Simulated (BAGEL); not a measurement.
# VF5 (SMILES [F][V]([F])([F])([F])[F]) at HF/STO-3G (density fitting with qzvpp-jkfit)

Aim: the energy change on altering one bond length of VF5 at HF/STO-3G (density fitting with qzvpp-jkfit), from 2 runs. 

Program for the calculation: BAGEL 1.2.2.

7 further runs of the same task are left out: 5 that didn't finish, 2 set aside as unsound or not needed.

## (1) Starting point

The species is VF5 (6 atoms), meant as a singlet with charge 0. SMILES: `[F][V]([F])([F])([F])[F]`. The coordinates come from a PBE0-D4/def2-TZVP relaxation.

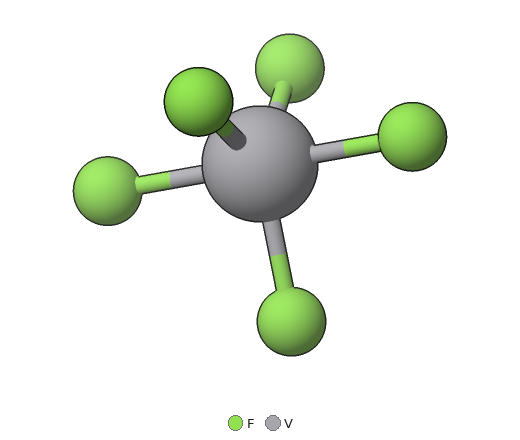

Viewed from a chosen angle; fluorine green, vanadium grey.

## (2) A single-point energy at HF/STO-3G (density fitting with qzvpp-jkfit)

hf.json

```json
{ "bagel" : [

{
  "title" : "molecule",
  "basis" : "sto-3g",
  "df_basis" : "qzvpp-jkfit",
  "angstrom" : true,
  "geometry" : [
    { "atom" : "F", "xyz" : [   -0.651080,   -1.248720,    1.012120 ] },
    { "atom" : "V", "xyz" : [   -0.000010,    0.000020,    0.000010 ] },
    { "atom" : "F", "xyz" : [    1.531430,   -0.721120,    0.095680 ] },
    { "atom" : "F", "xyz" : [   -1.071000,   -0.444330,   -1.236940 ] },
    { "atom" : "F", "xyz" : [    0.651240,    1.248360,   -1.012470 ] },
    { "atom" : "F", "xyz" : [   -0.460570,    1.165790,    1.141590 ] }
  ]
},
{
  "title" : "hf"
},
{
  "title" : "print",
  "file" : "orbitals.molden",
  "orbitals" : true
}

]}
```

Run with:

```bash
$ BAGEL_NUM_THREADS=1 BAGEL hf.json > hf.out
```

The program printed:

```text
* using 1 threads per process

  ===============================================================
  ===============================================================

  *** Geometry ***

  { "atom" : "F", "xyz" : [     -1.230363,     -2.359739,      1.912630 ] },
  { "atom" : "V", "xyz" : [     -0.000019,      0.000038,      0.000019 ] },
  { "atom" : "F", "xyz" : [      2.893983,     -1.362719,      0.180809 ] },
  { "atom" : "F", "xyz" : [     -2.023897,     -0.839662,     -2.337478 ] },
  { "atom" : "F", "xyz" : [      1.230665,      2.359059,     -1.913291 ] },
  { "atom" : "F", "xyz" : [     -0.870351,      2.203024,      2.157292 ] },

  Number of auxiliary basis functions:      649

  Since a DF basis is specified, we compute 2- and 3-index integrals:
    o Being stored without compression. Storage requirement is 0.010 GB

  Number of basis functions:       43
  Number of electrons      :       68

    * METHOD: MOLECULE                             0.37

  *** RHF ***

  === Nuclear Repulsion ===
   482.3411071140

      * DIIS with orbital gradients will be used.

  === RHF iteration (sto-3g) ===
      0      -1422.93069728          0.03683693           0.07
      1      -1421.92087111          0.08639215           0.07
      2      -1423.60023667          0.00654454           0.07
      3      -1423.61376909          0.00066974           0.07
      4      -1423.61415779          0.00036699           0.07
      5      -1423.61429995          0.00008261           0.07
      6      -1423.61430703          0.00001844           0.07
      7      -1423.61430730          0.00000241           0.07
      8      -1423.61430730          0.00000114           0.07
      9      -1423.61430731          0.00000034           0.07
     10      -1423.61430731          0.00000010           0.07
     11      -1423.61430731          0.00000004           0.07
     12      -1423.61430731          0.00000001           0.07
    * SCF iteration converged.

    * Permanent dipole moment:
           (    0.000093,    -0.000216,    -0.000172) a.u.

    * METHOD: HF                                   1.07

    * METHOD: PRINT                                0.01

  ===============================================================
```

Wall time 1.6 s (1 thread of Arm Neoverse V1, shared host); peak memory 0.098 GiB.

## (3) The distorted shape

input.json

```json
{ "bagel": [

{
  "title": "molecule",
  "basis": "sto-3g",
  "df_basis": "qzvpp-jkfit",
  "angstrom": true,
  "geometry": [
    { "atom": "F", "xyz": [      -1.110542,      -1.032364,       0.983417 ] },
    { "atom": "V", "xyz": [      -0.459472,       0.216376,      -0.028693 ] },
    { "atom": "F", "xyz": [       1.531430,      -0.721120,       0.095680 ] },
    { "atom": "F", "xyz": [      -1.530462,      -0.227974,      -1.265643 ] },
    { "atom": "F", "xyz": [       0.191778,       1.464716,      -1.041173 ] },
    { "atom": "F", "xyz": [      -0.920032,       1.382146,       1.112887 ] }
  ]
},

{ "title": "hf" },

{ "title": "print", "file": "orbitals.molden", "orbitals": true }

]}
```

Run with:

```bash
$ BAGEL_NUM_THREADS=1 BAGEL input.json > input.out
```

The program printed:

```text
* using 1 threads per process

  ===============================================================
  ===============================================================

  *** Geometry ***

  { "atom" : "F", "xyz" : [     -2.098620,     -1.950885,      1.858389 ] },
  { "atom" : "V", "xyz" : [     -0.868276,      0.408891,     -0.054222 ] },
  { "atom" : "F", "xyz" : [      2.893983,     -1.362719,      0.180809 ] },
  { "atom" : "F", "xyz" : [     -2.892154,     -0.430808,     -2.391719 ] },
  { "atom" : "F", "xyz" : [      0.362408,      2.767912,     -1.967532 ] },
  { "atom" : "F", "xyz" : [     -1.738609,      2.611877,      2.103052 ] },

  Number of auxiliary basis functions:      649

  Since a DF basis is specified, we compute 2- and 3-index integrals:
    o Being stored without compression. Storage requirement is 0.010 GB

  Number of basis functions:       43
  Number of electrons      :       68

    * METHOD: MOLECULE                             0.39

  *** RHF ***

  === Nuclear Repulsion ===
   458.7707742441

      * DIIS with orbital gradients will be used.

  === RHF iteration (sto-3g) ===
      0      -1422.63376985          0.03821507           0.08
      1      -1412.45785611          0.18041361           0.07
      2      -1423.17624475          0.03217622           0.07
      3      -1423.46531366          0.00488959           0.07
      4      -1423.47687740          0.00129040           0.07
      5      -1423.47904056          0.00031518           0.07
      6      -1423.47916911          0.00008409           0.07
      7      -1423.47917750          0.00003956           0.07
      8      -1423.47917900          0.00001354           0.06
      9      -1423.47917922          0.00000591           0.06
     10      -1423.47917925          0.00000181           0.07
     11      -1423.47917925          0.00000068           0.07
     12      -1423.47917925          0.00000020           0.07
     13      -1423.47917926          0.00000007           0.07
     14      -1423.47917926          0.00000003           0.07
     15      -1423.47917926          0.00000001           0.06
     16      -1423.47917926          0.00000001           0.07
    * SCF iteration converged.

    * Permanent dipole moment:
           (    0.517003,    -0.243612,     0.032131) a.u.

    * METHOD: HF                                   1.32

    * METHOD: PRINT                                0.01

  ===============================================================
```

It took 1.9 s on 1 thread of Arm Neoverse V1, shared host; peak memory 0.098 GiB.

## (4) Outcome

Level: HF/STO-3G (density fitting with qzvpp-jkfit).

| quantity | value |
| --- | --- |
| first shape: total energy | -1423.61431 Eh |
| first shape: dipole moment | 0.00 D |
| first shape: HOMO energy | -11.46 eV |
| first shape: LUMO energy | 4.93 eV |
| first shape: HOMO–LUMO gap | 16.39 eV |
| distorted shape: total energy | -1423.47918 Eh |
| distorted shape: dipole moment | 1.45 D |
| distorted shape: HOMO energy | -9.79 eV |
| distorted shape: LUMO energy | 3.75 eV |
| distorted shape: HOMO–LUMO gap | 13.53 eV |
| energy change with the V2–F3 bond stretched from 1.695 to 2.204 Å | 3.677 eV |

With the V2–F3 bond stretched from 1.695 to 2.204 Å the energy rises by 3.68 eV (85 kcal/mol). The first shape isn't relaxed at this level, so the change isn't measured from a minimum. The minimal basis adds a large error of its own.
